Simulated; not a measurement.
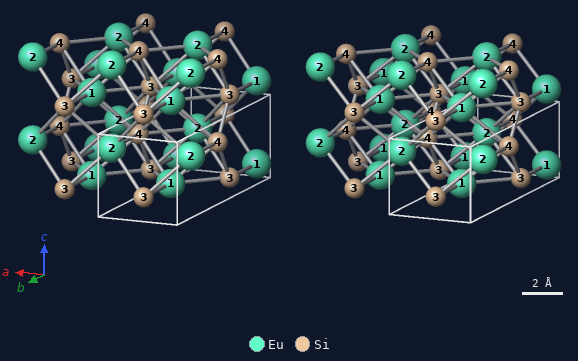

Two geometries of solid EuSi (built on the CrB type), drawn at one scale. One is the start of a relaxation, the other its converged end. A ball-and-stick model of the conventional cell (2 times the calculation's cell), repeated 2 × 1 × 2 with one cell outlined, seen from a free direction. Lengths and directions refer to the drawn axes.

Level of theory: DFT PBEsol, scalar-relativistic, plane waves, PAW. Set-up: plane-wave cutoff 420 eV; k-point mesh 8 × 8 × 8; occupations gaussian; smearing width 0.05 eV; collinear spin; cell and atoms relaxed; force threshold 0.01 eV/Å; at most 60 steps.

Which geometry has the lower energy?

Answer. The right one is the relaxed one. The largest moves relative to the cell, 0.040 Å, are those of Eu1 and Eu2. Eu2 goes along +b. Largest moves by element: Eu 0.040 Å, Si 0.033 Å. Cell: a 4.323 → 4.456 Å (+3.1 %), b 11.423 → 10.876 Å (−4.8 %), c 4.259 → 3.898 Å (−8.5 %). Volume −10.2 %. Near-neighbour distances that change, for instance: Eu1–Si3 3.321 → 3.169 Å, Si3–Si4 2.583 → 2.434 Å, Eu1–Si4 3.173 → 3.069 Å, Eu1–Si3 (another image) 3.223 → 3.180 Å. The space group stays Cmcm (No. 63). Over 5 accepted moves (6 points after the start) the energy falls by 0.375 eV per cell of the calculation. The largest force component goes from 0.34 to 0.00062 eV/Å. Pressure: −5.69 GPa at the start and −0.02 GPa at the end. At 1 point the geometry stayed and the basis and grid were re-selected for the new cell (energy shift of 3.1 meV per cell of the calculation at most each time).

Limits of the set-up: 4f states are treated without a Hubbard U.

Cost: the PBEsol cell relaxation behind this (4 atoms in its input) took 2.1 min on 4 threads of Arm Neoverse V1, with a peak memory of 0.85 GiB. Command: `dft run input.yaml --threads 4 --pin off --max-ram 8192MiB --backend cpu --events-out ev --progress --plain --runs-dir out`. The host was shared with other jobs. The program was a development build.
